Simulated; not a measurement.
**Nudged elastic band of CH$_{7}$ClMgOSi**

- system: CH$_{7}$ClMgOSi
- method: RKS LDA/def2-mTZVP

It belongs to a series of runs on one base structure; here: band between the two ends.

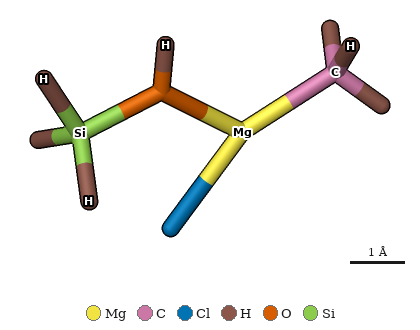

**Figure 1.** The starting structure (stick view, seen at a tilt). Sticks mark near contacts.

## Input file
```yaml
crystal:
  periodic: [false, false, false]
  atoms:
    - { symbol: Mg, position_ang: [0.083899, -0.118932, -1.090429] }
    - { symbol: C, position_ang: [1.882666, -0.835841, -1.812234] }
    - { symbol: Cl, position_ang: [-2.04056, 0.651107, -1.297167] }
    - { symbol: H, position_ang: [0.60319, -0.101219, 1.529482] }
    - { symbol: O, position_ang: [-0.123423, 0.116364, 0.911488] }
    - { symbol: Si, position_ang: [-1.53971, 0.700493, 1.68855] }
    - { symbol: H, position_ang: [2.294712, -1.638126, -1.175979] }
    - { symbol: H, position_ang: [2.652319, -0.047833, -1.872093] }
    - { symbol: H, position_ang: [1.782659, -1.257224, -2.826156] }
    - { symbol: H, position_ang: [-1.096288, 0.649936, 3.124789] }
    - { symbol: H, position_ang: [-1.817804, 2.111462, 1.318014] }
    - { symbol: H, position_ang: [-2.68166, -0.230388, 1.501737] }
basis:
  gaussian: { orbitals: def2-mTZVP }
hamiltonian:
  xc: lda
neb:
  order_check: false
  images: 5
  f_tol: 0.03
  max_iterations: 60
  final_atoms:
    - { symbol: Mg, position_ang: [-0.50305675, 0.2865257, -1.1653151] }
    - { symbol: C, position_ang: [1.71423441, -0.8085859, -1.1065266] }
    - { symbol: Cl, position_ang: [-0.79904673, 0.55189664, -3.32584269] }
    - { symbol: H, position_ang: [1.23955532, -0.69819254, -0.11186302] }
    - { symbol: O, position_ang: [-0.70521753, 0.27992667, 0.62381381] }
    - { symbol: Si, position_ang: [-1.48492377, 0.65453955, 1.99572511] }
    - { symbol: H, position_ang: [2.66349549, -1.33294879, -0.93027993] }
    - { symbol: H, position_ang: [1.97028688, 0.15642823, -1.57432198] }
    - { symbol: H, position_ang: [1.13866871, -1.43394348, -1.80980481] }
    - { symbol: H, position_ang: [-0.57253885, 0.5057806, 3.18134388] }
    - { symbol: H, position_ang: [-1.98665871, 2.07421649, 1.99316078] }
    - { symbol: H, position_ang: [-2.67479847, -0.23584417, 2.22991256] }
  initial_path:
    images:
      - { positions_ang: [[0.083899, -0.118932, -1.090429], [1.882666, -0.835841, -1.812234], [-2.04056, 0.651107, -1.297167], [0.60319, -0.101219, 1.529482], [-0.123423, 0.116364, 0.911488], [-1.53971, 0.700493, 1.68855], [2.294712, -1.638126, -1.175979], [2.652319, -0.047833, -1.872093], [1.782659, -1.257224, -2.826156], [-1.096288, 0.649936, 3.124789], [-1.817804, 2.111462, 1.318014], [-2.68166, -0.230388, 1.501737]] }
      - { positions_ang: [[-0.20837622, -0.09078054, -1.39381903], [1.7197661, -0.72871919, -1.48544127], [-1.80407995, 0.51245411, -2.21137764], [0.47252221, -0.12997985, 0.96441635], [-0.37894414, 0.12327726, 0.74302823], [-1.34841939, 0.62587812, 1.78132335], [2.14522334, -1.36879966, -0.74922138], [2.41038875, 0.08907496, -1.64750635], [1.68517437, -1.28569197, -2.39698812], [-0.67113338, 0.36231484, 2.94756299], [-1.49213676, 2.050164, 1.60193408], [-2.52998492, -0.15939308, 1.8460908]] }
      - { positions_ang: [[-0.50065143, -0.06262909, -1.69720906], [1.5568662, -0.62159739, -1.15864855], [-1.56759991, 0.37380123, -3.12558828], [0.34185441, -0.1587407, 0.39935069], [-0.63446529, 0.13019053, 0.57456846], [-1.15712878, 0.55126324, 1.8740967], [1.99573469, -1.09947333, -0.32246376], [2.1684585, 0.22598291, -1.4229197], [1.58768973, -1.31415994, -1.96782024], [-0.24597876, 0.07469368, 2.77033698], [-1.16646952, 1.98886601, 1.88585417], [-2.37830984, -0.08839815, 2.1904446]] }
      - { positions_ang: [[-0.79292665, -0.03447763, -2.0005991], [1.3939663, -0.51447558, -0.83185582], [-1.33111986, 0.23514834, -4.03979892], [0.21118662, -0.18750155, -0.16571496], [-0.88998643, 0.13710379, 0.40610869], [-0.96583818, 0.47664837, 1.96687005], [1.84624603, -0.83014699, 0.10429385], [1.92652826, 0.36289087, -1.19833305], [1.4902051, -1.34262791, -1.53865236], [0.17917585, -0.21292748, 2.59311097], [-0.84080228, 1.92756801, 2.16977425], [-2.22663476, -0.01740323, 2.5347984]] }
      - { positions_ang: [[-0.69630335, 0.07252348, -1.7221711], [1.50072233, -0.61251235, -0.92341275], [-1.15376215, 0.34073111, -3.80181351], [0.55397618, -0.35773188, -0.14776432], [-0.8283968, 0.18471142, 0.47867706], [-1.13886671, 0.53594543, 1.97648841], [2.11866251, -0.99774759, -0.24056408], [1.94111446, 0.29406999, -1.3236627], [1.3730263, -1.37306644, -1.62903651], [-0.07139571, 0.02664188, 2.78918861], [-1.22275442, 1.97645084, 2.1109031], [-2.37602266, -0.09021688, 2.43316978]] }
      - { positions_ang: [[-0.59968005, 0.17952459, -1.4437431], [1.60747837, -0.71054912, -1.01496967], [-0.97640444, 0.44631388, -3.5638281], [0.89676575, -0.52796221, -0.12981367], [-0.76680716, 0.23231904, 0.55124544], [-1.31189524, 0.59524249, 1.98610676], [2.391079, -1.16534819, -0.585422], [1.95570067, 0.22524911, -1.44899234], [1.2558475, -1.40350496, -1.71942066], [-0.32196728, 0.26621124, 2.98526624], [-1.60470656, 2.02533366, 2.05203194], [-2.52541057, -0.16303052, 2.33154117]] }
      - { positions_ang: [[-0.50305675, 0.2865257, -1.1653151], [1.71423441, -0.8085859, -1.1065266], [-0.79904673, 0.55189664, -3.32584269], [1.23955532, -0.69819254, -0.11186302], [-0.70521753, 0.27992667, 0.62381381], [-1.48492377, 0.65453955, 1.99572511], [2.66349549, -1.33294879, -0.93027993], [1.97028688, 0.15642823, -1.57432198], [1.13866871, -1.43394348, -1.80980481], [-0.57253885, 0.5057806, 3.18134388], [-1.98665871, 2.07421649, 1.99316078], [-2.67479847, -0.23584417, 2.22991256]] }
```

Hardware: 4 threads of Arm Neoverse N1, 16 GiB of memory available, shared host.

Launch command:
```bash
dft run input.yaml --threads 4 --pin off --max-ram 5120MiB --backend cpu --events-out ev --progress --plain --runs-dir out
```

## Log
```
Engine: dft, aarch64-unknown-linux-gnu
Functional definition: SPW92
  exchange = slater_x
  correlation = pw_c
1272 factors; their error is unknown
mean field evaluation 1: about -28906.3061 eV, gradient 9.1e1 eV
mean field evaluation 2: about -28858.6595 eV, gradient 1.5e2 eV
mean field evaluation 4: about -28922.6559 eV, gradient 1.9e1 eV
mean field evaluation 8: about -28923.4893 eV, gradient 3.1e-1 eV
mean field evaluation 16: about -28923.4363 eV, gradient 2.7e-3 eV
mean field -28923.43634527 eV, -1062.9166806795 hartree, gradient 1.2e-5 eV, S^2 0.000000; 0 other end points of the search recorded, 0 dependent functions left out
the calculation of the forces begins
reference -28923.43639677 eV, -1062.9166825721 hartree; 32, 32 occupied and 90, 90 virtual orbitals, 1272 factors
1272 factors; their error is unknown
mean field evaluation 32: about -28924.2441 eV, gradient 3.3e-2 eV
mean field -28924.24405533 eV, -1062.9463634765 hartree, gradient 1.6e-5 eV, S^2 0.000000; 0 other end points of the search recorded, 0 dependent functions left out
[... from here on the field's lines of each further geometry are left out, up to the last ...]
NEB iter   1: max|band force component| = 1.017e1 eV/Å  barrier→ = 3.2005 eV  barrier← = 4.0082 eV  Δτ_max = 0.2000 Å  (200 SCF iters)
NEB iter   2: max|band force component| = 5.294e0 eV/Å  barrier→ = 0.8986 eV  barrier← = 1.7063 eV  Δτ_max = 0.2000 Å  (150 SCF iters)
NEB iter   3: max|band force component| = 4.608e0 eV/Å  barrier→ = 0.5771 eV  barrier← = 1.3848 eV  Δτ_max = 0.2000 Å  (156 SCF iters)
NEB iter   4: max|band force component| = 2.014e0 eV/Å  barrier→ = 0.5755 eV  barrier← = 1.3832 eV  Δτ_max = 0.1985 Å  (149 SCF iters)
NEB iter   5: max|band force component| = 1.524e0 eV/Å  barrier→ = 0.5350 eV  barrier← = 1.3427 eV  Δτ_max = 0.2000 Å  (147 SCF iters)
NEB iter   6: max|band force component| = 9.949e-1 eV/Å  barrier→ = 0.4704 eV  barrier← = 1.2781 eV  Δτ_max = 0.2000 Å  (150 SCF iters)
NEB iter   7: max|band force component| = 9.228e-1 eV/Å  barrier→ = 0.4466 eV  barrier← = 1.2543 eV  Δτ_max = 0.2000 Å  (148 SCF iters)
NEB iter   8: max|band force component| = 1.665e0 eV/Å  barrier→ = 0.4477 eV  barrier← = 1.2554 eV  Δτ_max = 0.1008 Å  (147 SCF iters)
NEB iter   9: max|band force component| = 9.744e-1 eV/Å  barrier→ = 0.3387 eV  barrier← = 1.1464 eV  Δτ_max = 0.1004 Å  (149 SCF iters)
NEB iter  10: max|band force component| = 1.142e0 eV/Å  barrier→ = 0.2741 eV  barrier← = 1.0818 eV  Δτ_max = 0.0496 Å  (149 SCF iters)
NEB iter  11: max|band force component| = 5.191e-1 eV/Å  barrier→ = 0.2467 eV  barrier← = 1.0544 eV  Δτ_max = 0.0966 Å  (154 SCF iters)
NEB iter  12: max|band force component| = 2.754e-1 eV/Å  barrier→ = 0.2397 eV  barrier← = 1.0475 eV  CI = image 3  Δτ_max = 0.0993 Å  (153 SCF iters)
NEB iter  13: max|band force component| = 2.003e-1 eV/Å  barrier→ = 0.2530 eV  barrier← = 1.0607 eV  CI = image 3  Δτ_max = 0.0716 Å  (150 SCF iters)
NEB iter  14: max|band force component| = 1.789e-1 eV/Å  barrier→ = 0.2587 eV  barrier← = 1.0664 eV  CI = image 3  Δτ_max = 0.0994 Å  (151 SCF iters)
NEB iter  15: max|band force component| = 1.058e-1 eV/Å  barrier→ = 0.2662 eV  barrier← = 1.0739 eV  CI = image 3  Δτ_max = 0.0999 Å  (146 SCF iters)
NEB iter  16: max|band force component| = 1.249e-1 eV/Å  barrier→ = 0.2752 eV  barrier← = 1.0829 eV  CI = image 3  Δτ_max = 0.0502 Å  (146 SCF iters)
NEB iter  17: max|band force component| = 1.285e-1 eV/Å  barrier→ = 0.2796 eV  barrier← = 1.0873 eV  CI = image 3  Δτ_max = 0.0499 Å  (151 SCF iters)
NEB iter  18: max|band force component| = 2.877e-1 eV/Å  barrier→ = 0.2848 eV  barrier← = 1.0925 eV  CI = image 3  Δτ_max = 0.0251 Å  (151 SCF iters)
NEB iter  19: max|band force component| = 2.236e-1 eV/Å  barrier→ = 0.2859 eV  barrier← = 1.0937 eV  CI = image 3  Δτ_max = 0.0502 Å  (155 SCF iters)
NEB iter  20: max|band force component| = 1.775e-1 eV/Å  barrier→ = 0.2901 eV  barrier← = 1.0978 eV  CI = image 3  Δτ_max = 0.0994 Å  (149 SCF iters)
NEB iter  21: max|band force component| = 1.418e-1 eV/Å  barrier→ = 0.2986 eV  barrier← = 1.1063 eV  CI = image 3  Δτ_max = 0.0996 Å  (149 SCF iters)
NEB iter  22: max|band force component| = 1.097e-1 eV/Å  barrier→ = 0.3027 eV  barrier← = 1.1104 eV  CI = image 3  Δτ_max = 0.0881 Å  (150 SCF iters)
NEB iter  23: max|band force component| = 7.738e-2 eV/Å  barrier→ = 0.3021 eV  barrier← = 1.1098 eV  CI = image 3  Δτ_max = 0.0991 Å  (154 SCF iters)
NEB iter  24: max|band force component| = 1.468e-1 eV/Å  barrier→ = 0.3012 eV  barrier← = 1.1089 eV  CI = image 3  Δτ_max = 0.0501 Å  (151 SCF iters)
NEB iter  25: max|band force component| = 9.550e-2 eV/Å  barrier→ = 0.3001 eV  barrier← = 1.1078 eV  CI = image 3  Δτ_max = 0.0499 Å  (153 SCF iters)
NEB iter  26: max|band force component| = 8.280e-2 eV/Å  barrier→ = 0.2996 eV  barrier← = 1.1073 eV  CI = image 3  Δτ_max = 0.0501 Å  (155 SCF iters)
NEB iter  27: max|band force component| = 6.051e-2 eV/Å  barrier→ = 0.2993 eV  barrier← = 1.1070 eV  CI = image 3  Δτ_max = 0.0184 Å  (156 SCF iters)
NEB iter  28: max|band force component| = 3.060e-2 eV/Å  barrier→ = 0.2993 eV  barrier← = 1.1070 eV  CI = image 3  Δτ_max = 0.0138 Å  (145 SCF iters)
the calculation of the forces begins
reference -28924.24353672 eV, -1062.9463444179 hartree; 32, 32 occupied and 90, 90 virtual orbitals, 1272 factors
1272 factors; their error is unknown
mean field evaluation 1216: about -28923.1816 eV, gradient 3.4e-1 eV
mean field -28923.13712693 eV, -1062.9056846082 hartree, gradient 1.5e-5 eV, S^2 0.000000; 1 other end points of the search recorded, 0 dependent functions left out
the calculation of the forces begins
reference -28923.13717753 eV, -1062.9056864678 hartree; 32, 32 occupied and 90, 90 virtual orbitals, 1272 factors
NEB iter  29: max|band force component| = 1.624e-2 eV/Å  barrier→ = 0.2992 eV  barrier← = 1.1069 eV  CI = image 3  Δτ_max = 0.0000 Å  (317 SCF iters)
```

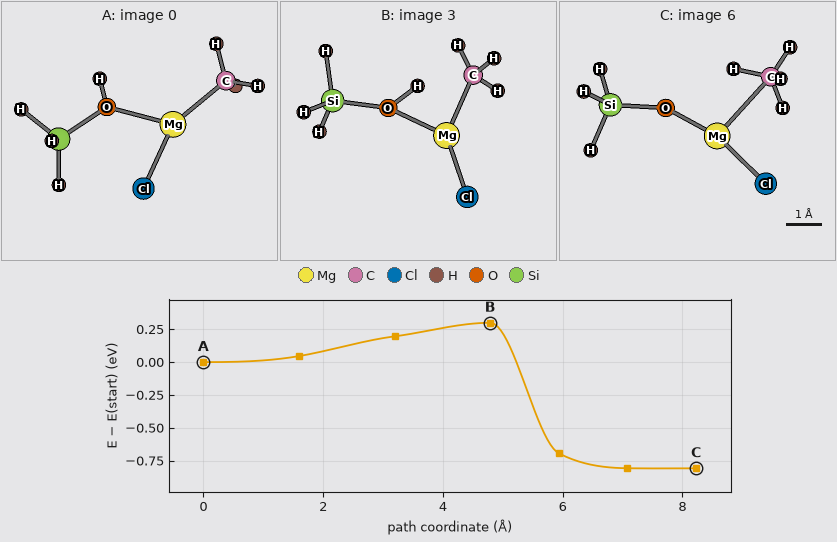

**Figure 2.** Images of the last band (counted from 0; ball-and-stick, seen at a tilt) above the energy along the path; the line is a cubic interpolation that uses the forces. The highest image is number 3, 0.299 eV above the start and 1.107 eV above the end (the climbing image); the end lies 0.808 eV below the start. The path is 8.23 Å long. The band converged in 29 iterations.

```
Total energy: -28923.13717753 eV, -1062.9056864678 hartree
Atom 0 at    -0.490122     0.022002    -1.607026 Å, force    -0.001164    -0.001785    -0.006769 eV/Å
Atom 1 at     1.527647    -0.578033    -1.073048 Å, force    -0.000394    -0.000530     0.000140 eV/Å
Atom 2 at    -1.841283     0.365592    -3.310550 Å, force     0.000280    -0.000521     0.000845 eV/Å
Atom 3 at     0.436440    -0.169558     0.072583 Å, force     0.004526    -0.000778    -0.002407 eV/Å
Atom 4 at    -0.587183     0.154903     0.349974 Å, force    -0.004757     0.003507     0.016352 eV/Å
Atom 5 at    -1.110101     0.513844     1.890796 Å, force     0.002949    -0.000670    -0.008142 eV/Å
Atom 6 at     2.094870    -0.728521    -0.133993 Å, force    -0.000268     0.000560    -0.000403 eV/Å
Atom 7 at     2.146230     0.139166    -1.641557 Å, force     0.000695     0.000771    -0.000360 eV/Å
Atom 8 at     1.610651    -1.554442    -1.583676 Å, force    -0.000147     0.000318     0.000197 eV/Å
Atom 9 at    -0.213804    -0.185298     2.863036 Å, force    -0.001117    -0.002038     0.000755 eV/Å
Atom 10 at    -1.057652     1.989068     2.132812 Å, force    -0.000032     0.000512     0.000604 eV/Å
Atom 11 at    -2.515693     0.031075     2.040650 Å, force    -0.000570     0.000653    -0.000811 eV/Å
Dipole moment:     0.406803    -0.083042     0.777230 e Å
this run last wrote the band of iteration 29 to [file]
```

## The last band as extended XYZ (Å, eV, eV/Å)
```
12
Properties=species:S:1:pos:R:3:forces:R:3 image=0 energy=-28923.43634
Mg    0.0839   -0.1189   -1.0904   -0.0181   0.0084  -0.0122
C     1.8827   -0.8358   -1.8122    0.0030  -0.0036   0.0154
Cl   -2.0406    0.6511   -1.2972   -0.0054   0.0012   0.0008
H     0.6032   -0.1012    1.5295   -0.0059   0.0031   0.0042
O    -0.1234    0.1164    0.9115    0.0199  -0.0078   0.0162
Si   -1.5397    0.7005    1.6885   -0.0118   0.0034  -0.0150
H     2.2947   -1.6381   -1.1760    0.0061   0.0008  -0.0062
H     2.6523   -0.0478   -1.8721    0.0037  -0.0015  -0.0010
H     1.7827   -1.2572   -2.8262   -0.0028   0.0001  -0.0010
H    -1.0963    0.6499    3.1248    0.0080  -0.0033  -0.0001
H    -1.8178    2.1115    1.3180    0.0028   0.0026  -0.0012
H    -2.6817   -0.2304    1.5017    0.0006  -0.0033   0.0000
12
Properties=species:S:1:pos:R:3:forces:R:3 image=1 energy=-28923.39046
Mg   -0.0699   -0.0411   -1.2877    0.0143   0.0019   0.0146
C     1.8412   -0.7318   -1.6763    0.0086  -0.0039  -0.0156
Cl   -2.1371    0.8261   -1.5270    0.0057   0.0208   0.0625
H     0.5781   -0.3441    1.1989    0.0004  -0.0113   0.0363
O    -0.2273   -0.0481    0.7301    0.0112  -0.0052   0.0196
Si   -1.4551    0.6177    1.7086   -0.0115  -0.0003  -0.0138
H     2.3986   -0.8300   -0.7255    0.0141  -0.0072  -0.0212
H     2.4319   -0.0514   -2.3112    0.0047  -0.0039  -0.0202
H     1.8677   -1.7235   -2.1565    0.0004  -0.0026  -0.0197
H    -0.9774    0.2896    3.0923   -0.0210   0.0240   0.0022
H    -1.5039    2.0939    1.5266   -0.0226   0.0015  -0.0304
H    -2.7467   -0.0575    1.4277   -0.0044  -0.0139  -0.0144
12
Properties=species:S:1:pos:R:3:forces:R:3 image=2 energy=-28923.24023
Mg   -0.2783   -0.0773   -1.5106    0.0073  -0.0041   0.0030
C     1.7270   -0.6646   -1.4294    0.0073  -0.0032  -0.0088
Cl   -2.2067    0.5043   -2.4541   -0.0122   0.0050   0.0360
H     0.5618   -0.1672    0.6411    0.0090  -0.0003   0.0245
O    -0.3925    0.0540    0.5222    0.0034  -0.0009   0.0050
Si   -1.2840    0.5820    1.8570   -0.0047   0.0015  -0.0008
H     2.1806   -0.7399   -0.4188    0.0024  -0.0012  -0.0141
H     2.3779    0.0317   -1.9846    0.0104  -0.0024  -0.0141
H     1.8734   -1.6605   -1.8810    0.0119  -0.0045  -0.0143
H    -0.6830   -0.0665    3.0617   -0.0202   0.0041   0.0073
H    -1.1931    2.0673    1.9733   -0.0059   0.0028  -0.0060
H    -2.6832    0.1364    1.6230   -0.0087   0.0033  -0.0177
12
Properties=species:S:1:pos:R:3:forces:R:3 image=3 energy=-28923.13713
Mg   -0.4901    0.0220   -1.6070   -0.0012  -0.0018  -0.0068
C     1.5276   -0.5780   -1.0730   -0.0004  -0.0005   0.0001
Cl   -1.8413    0.3656   -3.3106    0.0003  -0.0005   0.0008
H     0.4364   -0.1696    0.0726    0.0045  -0.0008  -0.0024
O    -0.5872    0.1549    0.3500   -0.0048   0.0035   0.0164
Si   -1.1101    0.5138    1.8908    0.0029  -0.0007  -0.0081
H     2.0949   -0.7285   -0.1340   -0.0003   0.0006  -0.0004
H     2.1462    0.1392   -1.6416    0.0007   0.0008  -0.0004
H     1.6107   -1.5544   -1.5837   -0.0001   0.0003   0.0002
H    -0.2138   -0.1853    2.8630   -0.0011  -0.0020   0.0008
H    -1.0577    1.9891    2.1328    0.0000   0.0005   0.0006
H    -2.5157    0.0311    2.0406   -0.0006   0.0007  -0.0008
12
Properties=species:S:1:pos:R:3:forces:R:3 image=4 energy=-28924.13004
Mg   -0.7385    0.1525   -1.4041   -0.0743   0.0281   0.0547
C     1.6502   -0.6264   -0.9737    0.0324  -0.0079   0.0166
Cl   -1.3749    0.2716   -3.4935    0.1048  -0.0350  -0.0393
H     0.9078   -0.3683   -0.1812    0.1244  -0.0433  -0.0673
O    -0.8510    0.2594    0.3894   -0.0646   0.0324   0.0140
Si   -1.2688    0.5547    1.9237   -0.0336   0.0060   0.0133
H     2.5391   -0.8937   -0.3868    0.1153  -0.0429  -0.0746
H     1.9413    0.2161   -1.6212   -0.0650   0.0207  -0.0009
H     1.3892   -1.5092   -1.5776   -0.0607   0.0097  -0.0067
H    -0.3399   -0.1621    2.8674   -0.0193   0.0095   0.0028
H    -1.1891    2.0211    2.2445   -0.0283   0.0083   0.0315
H    -2.6651    0.0841    2.2131   -0.0312   0.0143   0.0559
12
Properties=species:S:1:pos:R:3:forces:R:3 image=5 energy=-28924.24349
Mg   -0.5996    0.1716   -1.1888   -0.0006  -0.0005  -0.0042
C     1.7240   -0.6938   -1.1225   -0.0048   0.0029  -0.0010
Cl   -0.9974    0.2123   -3.3483    0.0028  -0.0012   0.0016
H     1.2880   -0.4650   -0.1299    0.0036   0.0028  -0.0003
O    -0.7231    0.3120    0.5994    0.0065   0.0000   0.0179
Si   -1.4367    0.6293    2.0200   -0.0023  -0.0001  -0.0081
H     2.7488   -1.0380   -0.9273    0.0019  -0.0035  -0.0054
H     1.8095    0.1856   -1.7830   -0.0008   0.0007   0.0017
H     1.2085   -1.5155   -1.6464    0.0002  -0.0029  -0.0042
H    -0.6964   -0.0393    3.1450   -0.0029  -0.0006   0.0019
H    -1.4670    2.1036    2.3175   -0.0022   0.0028  -0.0010
H    -2.8586    0.1370    2.0643   -0.0014  -0.0003   0.0011
12
Properties=species:S:1:pos:R:3:forces:R:3 image=6 energy=-28924.24405
Mg   -0.5031    0.2865   -1.1653   -0.0021   0.0042   0.0125
C     1.7142   -0.8086   -1.1065    0.0009  -0.0057  -0.0045
Cl   -0.7990    0.5519   -3.3258    0.0000  -0.0007   0.0015
H     1.2396   -0.6982   -0.1119   -0.0018   0.0041   0.0061
O    -0.7052    0.2799    0.6238    0.0062  -0.0036  -0.0184
Si   -1.4849    0.6545    1.9957    0.0035   0.0029   0.0027
H     2.6635   -1.3329   -0.9303   -0.0003   0.0016   0.0016
H     1.9703    0.1564   -1.5743   -0.0011  -0.0008  -0.0016
H     1.1387   -1.4339   -1.8098   -0.0001   0.0006   0.0004
H    -0.5725    0.5058    3.1813   -0.0013  -0.0008  -0.0015
H    -1.9867    2.0742    1.9932   -0.0017   0.0000   0.0011
H    -2.6748   -0.2358    2.2299   -0.0024  -0.0018  -0.0001
```

## Key numbers

| quantity | value |
| --- | --- |
| outcome | converged |
| highest image above the start | 0.299 eV |
| highest image above the end | 1.107 eV |
| wall time | 3.7 min (CPU time 13 min) |
| peak memory | 0.18 GiB |

Whether the highest image is a saddle point, and of what order, was not checked.
